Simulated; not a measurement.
Single-point calculation of Bi2Se3

- system: Bi2Se3 (5 atoms in the cell)
- method: DFT, PBE, plane waves, PAW, no spin polarisation

The structure was built on a prototype by a generator; it need not be a known phase. Figures and captions count atoms from 1; the log counts them from 0 in places.

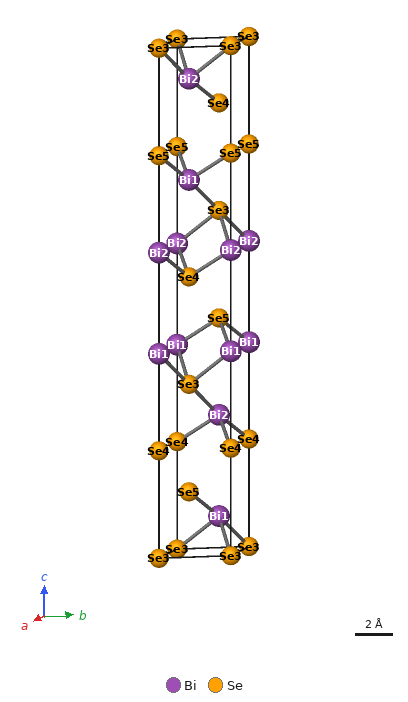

Fig. 1: The structure (ball-and-stick view of the cell 3 times as large as that of the calculation, set on its symmetry axes, seen slightly off an axis; atoms are numbered from 1 in the order of the input). An atom can appear more than once, as a periodic image. Near neighbours in the periodic cell (some may lie outside the picture): Bi has 6 Se at 2.87 to 3.07 Å; Se has 6 Bi at 3.07 Å; Se has 3 Bi at 2.87 Å.

**The input**
```yaml
crystal:
  lattice:
    - [2.074794669376, 1.197883260877, 9.51504657933]
    - [-2.074794669376, 1.197883260877, 9.51504657933]
    - [2.939850867432e-34, -2.395766521755, 9.51504657933]
  atoms:
    - { symbol: Bi, position: [0.4007448937292, 0.4007448937292, 0.4007448937292] }
    - { symbol: Bi, position: [0.5992551062708, 0.5992551062708, 0.5992551062708] }
    - { symbol: Se, position: [-6.028085457214e-21, -6.028085457214e-21, -6.028085457214e-21] }
    - { symbol: Se, position: [0.2107583374672, 0.2107583374672, 0.2107583374672] }
    - { symbol: Se, position: [0.7892416625328, 0.7892416625328, 0.7892416625328] }
  symmetry: { detect: false }
basis:
  ecutwfc: 420
  ecutrho_ratio: 4
kpoints:
  mp_grid: { grid: [6, 6, 6] }
hamiltonian:
  xc: pbe
scf:
  occupations: { method: gaussian, width: 0.05 }
output:
  forces: true
  stress: true
  write_density: true
  write_potential: true
  elf: true
  volumetric_format: npy
```

Run as:
```bash
dft run input.yaml --threads 4 --pin off --max-ram 8192MiB --backend cpu --events-out ev --progress --plain --runs-dir out
```

**Output**
```
basis.fft_grid_basis auto: the FFT boxes are laid along the combinations [[1, -1, 0], [0, 1, 0], [0, -1, 1]] of the cell's own vectors, 4.150, 9.812 and 4.150 Å long. The dense box has 30×72×30 points. Along the cell's own vectors, as sized, it would have 72×72×72, 5.76 times as many. Of the 12 symmetry operations that the crystal satisfies within crystal.symmetry.tolerance (time reversal apart; of a slab, those that keep its plane) the dense box along the cell's own vectors carries 12, and the one as laid loses 8 of those. basis.fft_grid_basis: typed keeps the cell's own vectors: state it where this run's energies or levels are differenced outside the engine with another run's, or held beside a run that keeps those vectors. Those combinations have planes normal to reciprocal vector 3, as the cell's own vectors have. Each planar average written beside output.write_density, output.write_potential has a row for each plane of the box: 30. The volumetric files lie along those combinations, not along the cell's own vectors: a cube or XSF file states them, and fields.json those of NumPy files.
Engine: dft, aarch64-unknown-linux-gnu
Pseudopotentials: kind: paw
Pseudopotential: Bi, paw, valence charge 15, recommended cutoff 420 eV (normal), Bi.paw
Pseudopotential: Se, paw, valence charge 16, recommended cutoff 420 eV (normal), Se.paw
Functional definition: PBE
  parameter kappa = 0.804
  parameter beta = 0.06672455060314922
  exchange = pbe_x(kappa = kappa, mu = beta*pi^2/3)
  correlation = pbe_c(beta = beta)
Crystal: 5 atoms, lattice volume = 141.890 Å³
Basis set: ecut = 420 eV, 2737 PW (Γ), FFT grids on a1−a2, a2, −a2+a3, exchange–correlation on 60×144×60 points (8 copies of the dense FFT grid, shifted against one another)
Bands: 47, of which v1, the nominal top of the filled ones, is band 39 counted from 1 (38 counted from 0)
Symmetry: 1 space group operations
k-points: 112 of 216 (time reversal used)
Non-local potential: Bi, projectors of the file, l = 0: 2, l = 1: 2, l = 2: 2, l = 3: 2
Non-local potential: Se, projectors of the file, l = 0: 2, l = 1: 2, l = 2: 3, l = 3: 1
PAW form: soft (Blöchl's): semilocal exchange-correlation on the pseudo side does not see the compensation charge
PAW one-centre angular grid: Bi, 590 points (default); XC on 64 Gauss nodes
PAW one-centre angular grid: Se, 590 points (default); XC on 64 Gauss nodes
Initial density: superposition of atomic densities (neutral atoms: chi_scale 0, normalization atom), corrected by the library's trained network
Initial wavefunctions: pseudopotential atomic-orbital guess
Functional: x = pbe(κ = 0.804, μ = 0.2195149727645171), c = pbe(β = 0.06672455060314922)
SCF iter   1: F=—  HF=-41202.221335 eV  |F-HF|=—  |Δ(HF+E_count)|=         —  Δρ=1.32e-3  dr2=4.88e-3  ethr=1.77e-3  ⟨swp⟩=8.0  Hψ=20971  notcnv=0  defer=16
preconditioner: auto → Resta (q_TF=auto, 2.469 Å⁻¹)  ε∞=4.1  [insulator: Δε(μ)=0.166 eV  Ē_g=9.337 eV  σ=0.050 eV  W_gap=0.98  n_scr=36 (ndim 8)  ℏωp=16.5 eV  f_vac=0.030  D(μ)=0.01/eV (n_scr^D=0)  ε∞_Penn≈4.1]
SCF iter   2: F=—  HF=-41202.219039 eV  |F-HF|=—  |Δ(HF+E_count)|=   2.30e-3  Δρ=6.51e-4  dr2=6.97e-4  ethr=6.25e-6  ⟨swp⟩=2.0  Hψ=8897  notcnv=0  defer=56
SCF iter   3: F=—  HF=-41202.219134 eV  |F-HF|=—  |Δ(HF+E_count)|=   9.51e-5  Δρ=3.33e-4  dr2=1.78e-4  ethr=8.94e-7  ⟨swp⟩=2.4  Hψ=7333  notcnv=0  defer=56
SCF iter   4: F=—  HF=-41202.219237 eV  |F-HF|=—  |Δ(HF+E_count)|=   1.03e-4  Δρ=1.36e-4  dr2=3.85e-5  ethr=2.28e-7  ⟨swp⟩=2.4  Hψ=8087  notcnv=0  defer=56
SCF iter   5: F=—  HF=-41202.219247 eV  |F-HF|=—  |Δ(HF+E_count)|=   9.77e-6  Δρ=4.84e-5  dr2=3.89e-6  ethr=4.94e-8  ⟨swp⟩=2.0  Hψ=7197  notcnv=0  defer=56
SCF iter   6: F=—  HF=-41202.219250 eV  |F-HF|=—  |Δ(HF+E_count)|=   3.74e-6  Δρ=1.27e-5  dr2=3.37e-7  ethr=4.99e-9  ⟨swp⟩=2.1  Hψ=7963  notcnv=0  defer=56
SCF iter   7: F=-41202.219251 eV  HF=-41202.219251 eV  |F-HF|=4.07e-8  |Δ(HF+E_count)|=   1.54e-7  Δρ=6.20e-6  dr2=5.37e-8  ethr=1.28e-10  ⟨swp⟩=14.0  Hψ=49929  notcnv=0
SCF 1 converged in 7 iterations: F = -41202.219251 eV  dr2 = 5.37e-8
  greatest PAW one-centre occupation: 1.000 electrons in one spin orbital (limit 2), on the Se atom at site 3 (counted from 0), in its partial waves of l = 2
SCF converged after 7 iterations
Free energy (F): -41202.219251 eV
Harris-Foulkes:  -41202.219251 eV  (|F-HF|=4.07e-8)
Internal energy: -41202.219241 eV  (E = F + TS)
E sigma→0 (E₀):  -41202.219246 eV
Entropy (-TS):   -0.000010 eV (-0.002 meV/atom)
Fermi energy:    9.199508 eV
--- Per-component energies (eV) ---
  E_band       = -1338.874835
  E_kinetic    = 957.301607
  E_local      = -10326.963572  (includes V_loc(G=0)·N_el)
  E_nonlocal   = -663.270693
  E_hartree    = 4596.717126
  E_xc         = -616.764576
  E_vxc        = -584.571464  (∫ρ·V_xc dr)
  E_paw        = -27059.194155  (= ΣΔE_a)
  E_vpaw       = 85.195006  (= ΣTr[D̂ρ^β])
  E_aug_tail   = -0.002630  (compensation charges beyond the density's cutoff)
  E_ewald      = -8090.042348
  E_smearing   = -0.000010  (= −TS)
  E_closure    = 0.000000  (closes the sum)
  Σ components = -41202.219251   (vs F -41202.219251, Δ=0.00e0)
--- Forces (eV/Å), atoms counted from 1 ---
  atom   1  Bi     0.00000008    -0.00000004    -0.00073411
  atom   2  Bi    -0.00000005     0.00000004     0.00073426
  atom   3  Se    -0.00000012    -0.00000007     0.00000010
  atom   4  Se    -0.00000053    -0.00000001     0.01036926
  atom   5  Se     0.00000048     0.00000027    -0.01036944
  max |Σ_I F_I| component: 1.92e-7 eV/Å
--- Stress (GPa, compression-positive) ---
        2.035622       0.000000      -0.000000
        0.000000       2.035622      -0.000000
       -0.000000      -0.000000       2.082474
  P = ⅓ Tr σ = 2.0512 GPa (20.512 kbar)
--- Band table (eV; the first three rows and the last of 112) ---
  k-point 0: bands = ["-38.3010", "-38.3010", "-38.2999", "-38.2999", "-38.2985", "-38.2985", "-38.2984", "-38.2984", "-38.2983", "-38.2981", "-38.2023", "-38.1944", "-38.1944", "-38.1649", "-38.1649", "-14.0516", "-14.0516", "-14.0499", "-14.0499", "-14.0405", "-14.0380", "-14.0301", "-14.0301", "-14.0273", "-14.0273", "-5.3288", "-4.5411", "-3.7855", "-0.4669", "0.2820", "6.8749", "6.9547", "7.2085", "7.2085", "7.2390", "7.2390", "7.8805", "7.8805", "9.1089", "9.2902", "10.4395", "10.4395", "11.2291", "11.8026", "11.8026", "14.9152", "16.0401"]
  k-point 1: bands = ["-38.3010", "-38.3009", "-38.3000", "-38.2999", "-38.2986", "-38.2986", "-38.2984", "-38.2984", "-38.2983", "-38.2981", "-38.2023", "-38.1944", "-38.1944", "-38.1649", "-38.1649", "-14.0552", "-14.0527", "-14.0455", "-14.0437", "-14.0373", "-14.0348", "-14.0330", "-14.0309", "-14.0303", "-14.0273", "-5.0801", "-4.3369", "-3.6394", "-0.6369", "0.0077", "5.7529", "5.8492", "6.3958", "6.5447", "7.1787", "7.7505", "7.7667", "7.9935", "8.4035", "10.4675", "10.8370", "11.1329", "11.2804", "11.8059", "12.4323", "14.1693", "15.0919"]
  k-point 2: bands = ["-38.3009", "-38.3008", "-38.3002", "-38.2999", "-38.2987", "-38.2985", "-38.2984", "-38.2983", "-38.2982", "-38.2981", "-38.2022", "-38.1944", "-38.1944", "-38.1649", "-38.1648", "-14.0646", "-14.0604", "-14.0419", "-14.0377", "-14.0373", "-14.0347", "-14.0273", "-14.0270", "-14.0251", "-14.0239", "-4.3839", "-3.8461", "-3.3292", "-1.2505", "-0.6812", "4.2651", "5.3736", "5.6908", "5.9866", "6.4015", "6.6497", "7.6174", "7.8597", "8.5272", "10.1126", "11.0902", "11.3987", "12.1367", "12.7302", "13.3102", "13.5250", "15.5080"]
  k-point 111: bands = ["-38.3010", "-38.3010", "-38.2999", "-38.2999", "-38.2985", "-38.2985", "-38.2984", "-38.2984", "-38.2983", "-38.2981", "-38.2023", "-38.1944", "-38.1944", "-38.1649", "-38.1649", "-14.0517", "-14.0517", "-14.0499", "-14.0499", "-14.0403", "-14.0382", "-14.0301", "-14.0301", "-14.0273", "-14.0273", "-5.1622", "-4.9157", "-3.4489", "-0.9348", "0.6738", "6.3682", "7.0988", "7.0988", "7.5116", "7.5116", "7.5536", "7.6682", "7.6682", "8.5849", "9.7903", "10.7703", "10.7703", "11.1202", "11.4395", "11.4395", "14.8393", "15.7319"]
```

**File rho_z.tsv**
```
# z_ang	rho[e/angstrom^3]
# format = dft-planar-average/11
# lattice	2.074794669	1.197883261	9.515046579
# lattice	-2.074794669	1.197883261	9.515046579
# lattice	0.000000000	-2.395766522	9.515046579
# sites	5
# site	83	0.000000000	-0.000000000	11.439318991
# site	83	0.000000000	-0.000000000	17.105820747
# site	34	-0.000000000	0.000000000	-0.000000000
# site	34	0.000000000	-0.000000000	6.016126194
# site	34	0.000000000	-0.000000000	22.529013544
0.000000	6.416296e-1
0.327067	6.037975e-1
0.654135	5.265742e-1
0.981202	4.817778e-1
1.308270	5.108204e-1
1.635337	5.943419e-1
1.962405	6.684145e-1
2.289472	6.757467e-1
2.616540	6.173473e-1
2.943607	5.429322e-1
3.270675	4.933525e-1
3.597742	4.757377e-1
3.924809	4.801130e-1
4.251877	4.936062e-1
4.578944	5.054755e-1
4.906012	5.099442e-1
5.233079	5.054755e-1
5.560147	4.936062e-1
5.887214	4.801130e-1
6.214282	4.757377e-1
6.541349	4.933525e-1
6.868417	5.429322e-1
7.195484	6.173473e-1
7.522551	6.757467e-1
7.849619	6.684145e-1
8.176686	5.943419e-1
8.503754	5.108204e-1
8.830821	4.817778e-1
9.157889	5.265742e-1
9.484956	6.037975e-1
```

**File v_z.tsv**
```
# z_ang	v_es[eV]	v_tot[eV]
# format = dft-planar-average/11
# xc	pbe
# density_cutoff_ev	1680
# datasets	Bi=:simpson_from_first_knot:soft	Se=:simpson_from_first_knot:soft
# lattice	2.074794669	1.197883261	9.515046579
# lattice	-2.074794669	1.197883261	9.515046579
# lattice	0.000000000	-2.395766522	9.515046579
# sites	5
# site	83	0.000000000	-0.000000000	11.439318991
# site	83	0.000000000	-0.000000000	17.105820747
# site	34	-0.000000000	0.000000000	-0.000000000
# site	34	0.000000000	-0.000000000	6.016126194
# site	34	0.000000000	-0.000000000	22.529013544
0.000000	7.987406e0	-1.332766e0
0.327067	7.998316e0	-1.312024e0
0.654135	7.977190e0	-1.318678e0
0.981202	7.850741e0	-1.447850e0
1.308270	7.616652e0	-1.709009e0
1.635337	7.284990e0	-2.093011e0
1.962405	6.843880e0	-2.598935e0
2.289472	6.285609e0	-3.206321e0
2.616540	5.608932e0	-3.906323e0
2.943607	4.846909e0	-4.679075e0
3.270675	4.097937e0	-5.443697e0
3.597742	3.446343e0	-6.133944e0
3.924809	2.916294e0	-6.721829e0
4.251877	2.532489e0	-7.153011e0
4.578944	2.313425e0	-7.394932e0
4.906012	2.246438e0	-7.467897e0
5.233079	2.313425e0	-7.394932e0
5.560147	2.532489e0	-7.153011e0
5.887214	2.916294e0	-6.721828e0
6.214282	3.446344e0	-6.133943e0
6.541349	4.097937e0	-5.443697e0
6.868417	4.846909e0	-4.679075e0
7.195484	5.608932e0	-3.906323e0
7.522551	6.285609e0	-3.206321e0
7.849619	6.843880e0	-2.598935e0
8.176686	7.284990e0	-2.093011e0
8.503754	7.616652e0	-1.709009e0
8.830821	7.850741e0	-1.447850e0
9.157889	7.977190e0	-1.318678e0
9.484956	7.998316e0	-1.312024e0
```

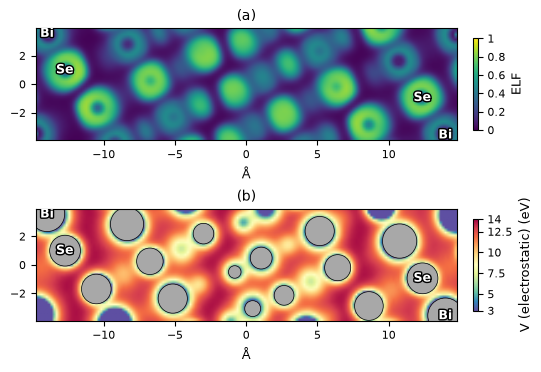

Fig. 2: (a) electron localisation function; (b) electrostatic potential energy of an electron on the (111) plane of the conventional cell. Grey discs, where drawn, cover atomic cores. Atoms in the plane: Bi and Se. Bi–Se (2.87 Å): the ELF peaks at about 0.80 in the valence shell of Se, 0.9 Å from its nucleus, and drops to about 0.35 between the two atoms. Bi–Se (3.07 Å): the ELF peaks at about 0.80 in the valence shell of Se, 0.8 Å from its nucleus, and drops to about 0.30 between the two atoms. The strong features right at Bi lie inside the PAW spheres (semicore, d or f shells) and say nothing about bonding. Outside the cores the potential energy rises away from the atoms and is highest about 2.3 Å from the nearest atoms; outside the discs it spans about 10 eV, and its zero is arbitrary. The fields are those of the smooth PAW valence density.

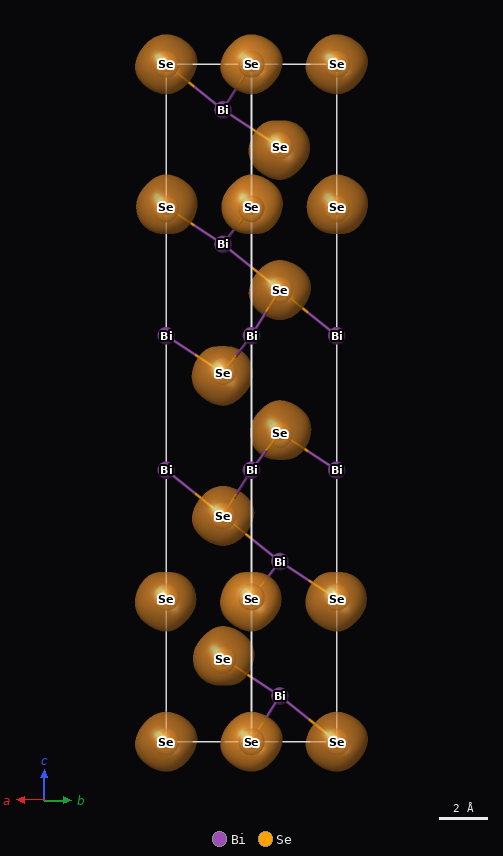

Fig. 3: Isosurface of the ELF at 0.65 (orange), seen along [110]. Core shells and regions of very low density are left out. Sticks mark near contacts. The outline is the cell set on symmetry axes. Along the contacts the grid gives the following. Bi–Se (2.87 Å): the ELF peaks at about 0.80 in the valence shell of Se, 0.9 Å from its nucleus, and drops to about 0.35 between the two atoms. Bi–Se (3.07 Å): the ELF peaks at about 0.80 in the valence shell of Se, 0.8 Å from its nucleus, and drops to about 0.30 between the two atoms.

**Results in brief**

```csv
quantity,value
outcome,converged
space group (tolerance 0.01 Å),R-3m (166)
electrons treated,78
free energy,−41202.2193 eV
Fermi energy,9.200 eV
pressure,2.05 GPa
largest force (length of the vector),0.010 eV/Å
hardware,"4 threads of Arm Neoverse V1, 24 GiB of memory available, shared host"
wall time,26 s (CPU time 1.7 min)
peak memory,0.8 GiB
```

**Notes**

Settings chosen away from the usual ones: crystal.symmetry = {"detect": false}. Spin–orbit coupling is left out, which matters for Bi.
